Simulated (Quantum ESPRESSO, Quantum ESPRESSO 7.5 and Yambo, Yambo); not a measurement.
# Quasiparticle gap of WSe2 in Yambo

How does a plane-wave GW calculation on WSe2 run from the first input to the gap?

Program: Quantum ESPRESSO 7.5 and Yambo 5.3.0. Level of theory: PBE and many-body steps on it, plane waves. Results are calculated unless marked as measured.

## (1) Starting point

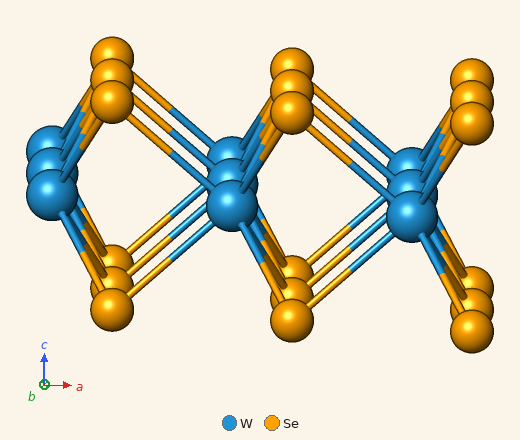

Start, viewed nearly edge on; tungsten blue, selenium orange. 3×3×1 cells are drawn.

The cell holds 3 atoms: 1 W and 2 Se. Cell: a = 3.320 Å, b = 3.320 Å, c = 16.000 Å, α = 90.0°, β = 90.0°, γ = 120.0°. It derives from  ([{'formula': 'WSe2', 'spacegroup': 194, 'source': 'prototype of the bulk crystal'}]). Vacuum lies along c.

The start is a generated structure, not a measured one. Spin-orbit coupling is left out unless a step names it.

## (2) Relaxation

This step: Quantum ESPRESSO 7.5; DFT, PBE, plane waves, norm-conserving pseudopotentials.

A relaxation at this level of theory: leftover forces would pass straight into the levels.

Input file pw.in:

```
&control
  calculation = 'vc-relax'
  prefix = 'x'
  outdir = 'o'
  pseudo_dir = 'pseudo'
  forc_conv_thr = 4e-4
  nstep = 60
/
&system
  ibrav = 0
  nat = 3
  ntyp = 2
  ecutwfc = 98.89999999999999
  nbnd = 28
  force_symmorphic = .true.
  occupations = 'smearing'
  smearing = 'fd'
  degauss = 0.002
/
&electrons
  conv_thr = 1e-9
  electron_maxstep = 80
  mixing_beta = 0.5
/
&ions
/
&cell
  press_conv_thr = 0.3
  cell_dofree = '2Dxy'
/
ATOMIC_SPECIES
  W 183.84 W.upf
  Se 78.971 Se.upf
CELL_PARAMETERS angstrom
  3.3200000000 -0.0000000000 0.0000000000
  -1.6600000000 2.8752043406 0.0000000000
  0.0000000000 0.0000000000 16.0000000000
ATOMIC_POSITIONS crystal
  W 0.3333333333 0.6666666667 0.5000000000
  Se 0.6666666667 0.3333333333 0.6043750000
  Se 0.6666666667 0.3333333333 0.3956250000
K_POINTS automatic
  9 9 1 0 0 0
```

The run is started by

```bash
> OMP_NUM_THREADS=1 mpirun -n 16 pw.x -nk 8 -in pw.in > pw.out
```

Output:

```text
Program PWSCF v.7.5 starts

     This program is part of the open-source Quantum ESPRESSO suite
     for quantum simulation of materials; please cite
         "P. Giannozzi et al., J. Phys.:Condens. Matter 21 395502 (2009);
         "P. Giannozzi et al., J. Phys.:Condens. Matter 29 465901 (2017);
         "P. Giannozzi et al., J. Chem. Phys. 152 154105 (2020);
     in publications or presentations arising from this work. More details at
     Message from routine setup:
     using ibrav=0 with symmetry is DISCOURAGED, use correct ibrav instead

     bravais-lattice index     =            0
     lattice parameter (alat)  =       6.2739  a.u.
     unit-cell volume          =    1030.6789 (a.u.)^3
     number of atoms/cell      =            3
     number of atomic types    =            2
     number of electrons       =        46.00
     number of Kohn-Sham states=           28
     kinetic-energy cutoff     =      98.9000  Ry
     charge density cutoff     =     395.6000  Ry
     scf convergence threshold =      1.0E-09
     mixing beta               =       0.5000
     number of iterations used =            8  plain     mixing
     energy convergence thresh.=      1.0E-04
     force convergence thresh. =      4.0E-04
     press convergence thresh. =      3.0E-01
     Exchange-correlation= PBE
                           (   1   4   3   4   0   0   0)
     nstep                     =           60

     celldm(1)=   6.273891  celldm(2)=   0.000000  celldm(3)=   0.000000
     celldm(4)=   0.000000  celldm(5)=   0.000000  celldm(6)=   0.000000

     crystal axes: (cart. coord. in units of alat)
               a(1) = (   1.000000  -0.000000   0.000000 )
               a(2) = (  -0.500000   0.866025   0.000000 )
               a(3) = (   0.000000   0.000000   4.819277 )

     reciprocal axes: (cart. coord. in units 2 pi/alat)
               b(1) = (  1.000000  0.577350 -0.000000 )
               b(2) = (  0.000000  1.154701 -0.000000 )
               b(3) = ( -0.000000 -0.000000  0.207500 )
     Pseudo is Norm-conserving + core correction, Zval = 14.0
     Generated using ONCVPSP code by D. R. Hamann
     Using radial grid of 1396 points,  8 beta functions with:
     Pseudo is Norm-conserving + core correction, Zval = 16.0
     Generated using ONCVPSP code by D. R. Hamann
     Using radial grid of 1214 points,  6 beta functions with:
     W                14.00   183.84000     W ( 1.00)
     Se               16.00    78.97100     Se( 1.00)

     12 Sym. Ops. (no inversion) found

   Cartesian axes

     site n.     atom                  positions (alat units)
         1        W      tau(   1) = (  -0.0000000   0.5773503   2.4096386  )
         2        Se     tau(   2) = (   0.5000000   0.2886751   2.9126506  )
[...]
Se               16.00    78.97100     Se( 1.00)

     12 Sym. Ops. (no inversion) found

   Cartesian axes

     site n.     atom                  positions (alat units)
         1        W      tau(   1) = (  -0.0000000   0.5777427   2.4096386  )
         2        Se     tau(   2) = (   0.5003398   0.2888713   2.9152070  )
         3        Se     tau(   3) = (   0.5003398   0.2888713   1.9040701  )

     number of k points=    12  Fermi-Dirac smearing, width (Ry)=  0.0020
                       cart. coord. in units 2pi/alat
[...]
k(   11) = (   0.2220713   0.5128517   0.0000000), wk =   0.2962963
        k(   12) = (   0.3331069   0.5769581   0.0000000), wk =   0.0493827

     Dense  grid:   137099 G-vectors     FFT dimensions: (  40,  40, 192)

     Initial potential from superposition of free atoms

     starting charge      45.9993, renormalised to      46.0000
     Starting wfcs are   28 randomized atomic wfcs

     per-process dynamical memory:    63.2 Mb

     Self-consistent Calculation

[...]
total energy              =    -636.77200450 Ry
[...]
iteration # 11     ecut=    98.90 Ry     beta= 0.50

     total energy              =    -636.77200450 Ry
     estimated scf accuracy    <          1.0E-10 Ry

     iteration # 12     ecut=    98.90 Ry     beta= 0.50

     End of self-consistent calculation

[...]
4.6767   4.9522   5.3067   6.7915

          k = 0.0000 0.2564 0.0000 ( 17099 PWs)   bands (ev):

[...]
-45.4435 -45.4285 -45.4263 -36.1813 -36.1768 -36.1106 -11.9089 -11.0074
    -3.1777  -1.8464  -1.2166   0.0110   0.3937   0.5886   1.3477   4.0497
     4.5525   4.7201   5.8590   7.4476

          k = 0.0000 0.3846 0.0000 ( 17183 PWs)   bands (ev):

     [... further k-points ...]

     the Fermi energy is     2.8652 ev

!    total energy              =    -636.77200450 Ry
     estimated scf accuracy    <          3.9E-12 Ry
     smearing contrib. (-TS)   =      -0.00000000 Ry
     internal energy E=F+TS    =    -636.77200450 Ry

     The total energy is F=E-TS. E is the sum of the following terms:
     one-electron contribution =   -2080.88838761 Ry
     hartree contribution      =    1037.12921628 Ry
     xc contribution           =    -130.01992720 Ry
     ewald contribution        =     537.00709403 Ry

     convergence has been achieved in  12 iterations

     Forces acting on atoms (cartesian axes, Ry/au):

[...]
atom    2 type  2   force =     0.00000000    0.00000000    0.00001515
     atom    3 type  2   force =     0.00000000    0.00000000   -0.00001515

     Total force =     0.000021     Total SCF correction =     0.000022
     SCF correction compared to forces is large: reduce conv_thr to get better values

     Computing stress (Cartesian axis) and pressure

          total   stress  (Ry/bohr**3)                   (kbar)     P=       -0.21
[...]
-0.00000000  -0.00000201  -0.00000000           -0.00       -0.30       -0.00
   0.00000000   0.00000000  -0.00000026            0.00        0.00       -0.04

     XML data file, charge density, pseudopotentials, collected wavefunctions

=------------------------------------------------------------------------------=
   JOB DONE.
=------------------------------------------------------------------------------=
```

It took 40 s on 16 MPI ranks of Intel Xeon 6975P-C (Granite Rapids), shared host; peak memory 1.7 GiB; 11 min of CPU time.

The steps of the relaxation:

```csv
step,energy less that of the first step (eV),largest force (eV/Å),volume (Å³)
1,0.0000,0.1595,152.73
2,-0.0010,0.0947,152.85
3,-0.0014,0.0253,152.97
4,-0.0015,0.0038,152.98
5,-0.0015,0.0010,152.96
6,-0.0015,0.0003,152.94
7,-0.0015,0.0004,152.94
```

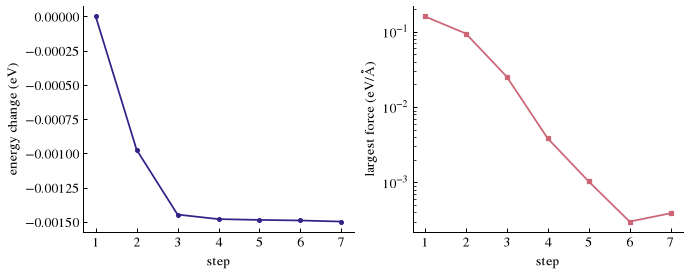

Energy and largest force along the relaxation.

```csv
cell as run,before,after,change
a (Å),3.320,3.322,+0.1 %
b (Å),3.320,3.322,+0.1 %
```

Final coordinates:

```xyz
3
Lattice="3.3223 0.0000 0.0000 -1.6611 2.8772 0.0000 0.0000 0.0000 16.0000" Properties=species:S:1:pos:R:3
W     0.0000    1.9181    8.0000
Se    1.6611    0.9591    9.6785
Se    1.6611    0.9591    6.3215
```

## (3) Ground state

The ground-state density comes first.

Input file pw.in:

```
&control
  calculation = 'scf'
  prefix = 'x'
  outdir = 'o'
  pseudo_dir = 'pseudo'
  tprnfor = .true.
  tstress = .true.
/
&system
  ibrav = 0
  nat = 3
  ntyp = 2
  ecutwfc = 104.0
  nbnd = 36
  force_symmorphic = .true.
/
&electrons
  conv_thr = 1e-10
  electron_maxstep = 80
  mixing_beta = 0.5
/
ATOMIC_SPECIES
  W 183.84 W.upf
  Se 78.971 Se.upf
CELL_PARAMETERS angstrom
  3.3222565483 -0.0000000001 0.0000000000
  -1.6611282741 2.8771585688 0.0000000000
  0.0000000000 0.0000000000 16.0000000000
ATOMIC_POSITIONS crystal
  W 0.3333333333 0.6666666667 0.5000000000
  Se 0.6666666667 0.3333333333 0.6049054530
  Se 0.6666666667 0.3333333333 0.3950945470
K_POINTS automatic
  12 12 1 0 0 0
```

Output:

```text
[banner, memory and clock lines left out]
Program PWSCF v.7.5 starts

     Message from routine setup:
     using ibrav=0 with symmetry is DISCOURAGED, use correct ibrav instead

     bravais-lattice index     =            0
     lattice parameter (alat)  =       6.2782  a.u.
     unit-cell volume          =    1032.0804 (a.u.)^3
     number of atoms/cell      =            3
     number of atomic types    =            2
     number of electrons       =        62.00
     number of Kohn-Sham states=           36
     kinetic-energy cutoff     =     104.0000  Ry
     charge density cutoff     =     416.0000  Ry
     scf convergence threshold =      1.0E-10
     mixing beta               =       0.5000
     number of iterations used =            8  plain     mixing
     Exchange-correlation= PBE
                           (   1   4   3   4   0   0   0)

     celldm(1)=   6.278155  celldm(2)=   0.000000  celldm(3)=   0.000000
     celldm(4)=   0.000000  celldm(5)=   0.000000  celldm(6)=   0.000000

     crystal axes: (cart. coord. in units of alat)
               a(1) = (   1.000000  -0.000000   0.000000 )
               a(2) = (  -0.500000   0.866025   0.000000 )
               a(3) = (   0.000000   0.000000   4.816004 )

     reciprocal axes: (cart. coord. in units 2 pi/alat)
               b(1) = (  1.000000  0.577350 -0.000000 )
               b(2) = (  0.000000  1.154701 -0.000000 )
               b(3) = ( -0.000000 -0.000000  0.207641 )
     Pseudo is Norm-conserving + core correction, Zval = 14.0
     Generated using ONCVPSP code by D. R. Hamann
     Using radial grid of 1396 points,  8 beta functions with:
     Pseudo is Norm-conserving + core correction, Zval = 24.0
     Generated using ONCVPSP code by D. R. Hamann
     Using radial grid of 1214 points,  6 beta functions with:
     W                14.00   183.84000     W ( 1.00)
     Se               24.00    78.97100     Se( 1.00)

     12 Sym. Ops. (no inversion) found

   Cartesian axes

     site n.     atom                  positions (alat units)
         1        W      tau(   1) = (  -0.0000000   0.5773503   2.4080019  )
         2        Se     tau(   2) = (   0.5000000   0.2886751   2.9132269  )
         3        Se     tau(   3) = (   0.5000000   0.2886751   1.9027768  )

     number of k points=    19
                       cart. coord. in units 2pi/alat
        k(    1) = (   0.0000000   0.0000000   0.0000000), wk =   0.0138889
        k(    2) = (   0.0000000   0.0962250   0.0000000), wk =   0.0833333
        k(    3) = (   0.0000000   0.1924501   0.0000000), wk =   0.0833333
        k(    4) = (   0.0000000   0.2886751   0.0000000), wk =   0.0833333
        k(    5) = (   0.0000000   0.3849002   0.0000000), wk =   0.0833333
        k(    6) = (   0.0000000   0.4811252   0.0000000), wk =   0.0833333
        k(    7) = (  -0.0000000  -0.5773503   0.0000000), wk =   0.0416667
        k(    8) = (   0.0833333   0.1443376   0.0000000), wk =   0.0833333
        k(    9) = (   0.0833333   0.2405626   0.0000000), wk =   0.1666667
        k(   10) = (   0.0833333   0.3367877   0.0000000), wk =   0.1666667
     [... 7 further rows ...]
        k(   18) = (   0.2500000   0.5292377   0.0000000), wk =   0.1666667
        k(   19) = (   0.3333333   0.5773503   0.0000000), wk =   0.0277778

     Dense  grid:   148031 G-vectors     FFT dimensions: (  45,  45, 200)

     Initial potential from superposition of free atoms

     starting charge      61.9993, renormalised to      62.0000
     Starting wfcs are   36 randomized atomic wfcs

     per-process dynamical memory:    66.3 Mb

     Self-consistent Calculation

     iteration #  1     ecut=   104.00 Ry     beta= 0.50

     Threshold (ethr) on eigenvalues was too large:
     Diagonalizing with lowered threshold

     total energy              =   -1504.86514433 Ry
     estimated scf accuracy    <       0.07270683 Ry

     iteration #  2     ecut=   104.00 Ry     beta= 0.50

     total energy              =   -1504.86793869 Ry
     estimated scf accuracy    <       0.03716291 Ry

     iteration #  3     ecut=   104.00 Ry     beta= 0.50

     total energy              =   -1504.87435275 Ry
     estimated scf accuracy    <       0.03833533 Ry

     iteration #  4     ecut=   104.00 Ry     beta= 0.50

     total energy              =   -1504.87933960 Ry
     estimated scf accuracy    <       0.00061978 Ry

     iteration #  5     ecut=   104.00 Ry     beta= 0.50

     total energy              =   -1504.87939117 Ry
     estimated scf accuracy    <       0.00006563 Ry

     iteration #  6     ecut=   104.00 Ry     beta= 0.50

     total energy              =   -1504.87940383 Ry
     estimated scf accuracy    <       0.00000514 Ry

     iteration #  7     ecut=   104.00 Ry     beta= 0.50

     total energy              =   -1504.87940460 Ry
     estimated scf accuracy    <       0.00000009 Ry

     iteration #  8     ecut=   104.00 Ry     beta= 0.50

     total energy              =   -1504.87940465 Ry
     estimated scf accuracy    <       0.00000005 Ry

     iteration #  9     ecut=   104.00 Ry     beta= 0.50

     total energy              =   -1504.87940466 Ry
     estimated scf accuracy    <          4.6E-09 Ry

     iteration # 10     ecut=   104.00 Ry     beta= 0.50

     End of self-consistent calculation

          k = 0.0000 0.0000 0.0000 ( 18441 PWs)   bands (ev):

  -205.5206-205.5206-145.0171-145.0171-145.0171-145.0171-144.9734-144.9734
   -71.7381 -45.2092 -45.2092 -45.2087 -45.2087 -45.1717 -45.1717 -45.1706
   -45.1706 -45.1573 -45.1552 -35.9525 -35.8447 -35.8447 -12.3191 -11.0921
    -3.7547   0.0315   0.0315   0.2174   1.1314   1.1314   2.0448   5.2558
     5.2558   5.4173   5.4173   6.3089

          k = 0.0000 0.0962 0.0000 ( 18457 PWs)   bands (ev):

  -205.5206-205.5206-145.0171-145.0171-145.0171-145.0171-144.9734-144.9734
   -71.7376 -45.2092 -45.2089 -45.2088 -45.2085 -45.1717 -45.1717 -45.1707
   -45.1706 -45.1571 -45.1551 -35.9497 -35.8588 -35.8480 -12.2189 -11.0416
    -3.6245  -0.2784  -0.0200   0.1286   0.9599   1.1739   2.0112   4.9843
     5.0231   5.2876   5.4325   6.5632

          k = 0.0000 0.1925 0.0000 ( 18451 PWs)   bands (ev):

  -205.5206-205.5206-145.0171-145.0171-145.0171-145.0171-144.9734-144.9734
   -71.7360 -45.2090 -45.2089 -45.2082 -45.2078 -45.1718 -45.1718 -45.1711
   -45.1707 -45.1568 -45.1547 -35.9419 -35.8971 -35.8569 -11.9319 -10.8973
    -3.2625  -1.0250  -0.5401   0.3972   0.5579   1.0395   1.8311   4.4408
     4.8413   4.9938   5.8299   6.9785

          k = 0.0000 0.2887 0.0000 ( 18472 PWs)   bands (ev):

     [... further k-points ...]

     highest occupied, lowest unoccupied level (ev):     2.3671    3.9104

!    total energy              =   -1504.87940466 Ry
     estimated scf accuracy    <          2.7E-11 Ry

     The total energy is the sum of the following terms:
     one-electron contribution =   -4347.46159982 Ry
     hartree contribution      =    2110.15747210 Ry
     xc contribution           =    -148.54710807 Ry
     ewald contribution        =     880.97183113 Ry

     convergence has been achieved in  10 iterations

     Forces acting on atoms (cartesian axes, Ry/au):

     atom    1 type  1   force =     0.00000000    0.00000000    0.00000000
     atom    2 type  2   force =     0.00000000    0.00000000   -0.00010230
     atom    3 type  2   force =     0.00000000    0.00000000    0.00010230

     Total force =     0.000145     Total SCF correction =     0.000005

     Computing stress (Cartesian axis) and pressure

          total   stress  (Ry/bohr**3)                   (kbar)     P=       -0.06
   0.00000012   0.00000000   0.00000000            0.02        0.00        0.00
   0.00000000   0.00000012   0.00000000            0.00        0.02        0.00
   0.00000000  -0.00000000  -0.00000156            0.00       -0.00       -0.23

     XML data file, charge density, pseudopotentials, collected wavefunctions
```

It took 19 s on 16 MPI ranks; peak memory 2 GiB; 4.9 min of CPU time.

This step gave:

* total energy: -20474.9274 eV
* gap: 1.543 eV
* k of the valence top: 0.3333, 0.3333, 0
* k of the conduction bottom: 0.3333, 0.3333, 0
* least direct gap: 1.543 eV
* pressure: -0.006 GPa

The gap is direct, at (0.333, 0.333, 0.000).

With these pseudopotential files and this cutoff the stress is not reliable, so the pressure is no result.

[end of part 1 of 3]

[Paths, hosts, dates, memory and timing lines, banners, echoed tables and standing remarks are left out of the program output.]

[Logs are printed without paths, hosts, clocks, repeated set-up lines and the standing remarks that a program may print on its own settings, such as how far it seeks lower states.]

[Runs of the session that timed out or met a known fault of the program may be left out.]

[Hosts, paths, dates, database ids (printed as entryN), source tags and the programs' standing remarks are cut or masked in the printed files.]
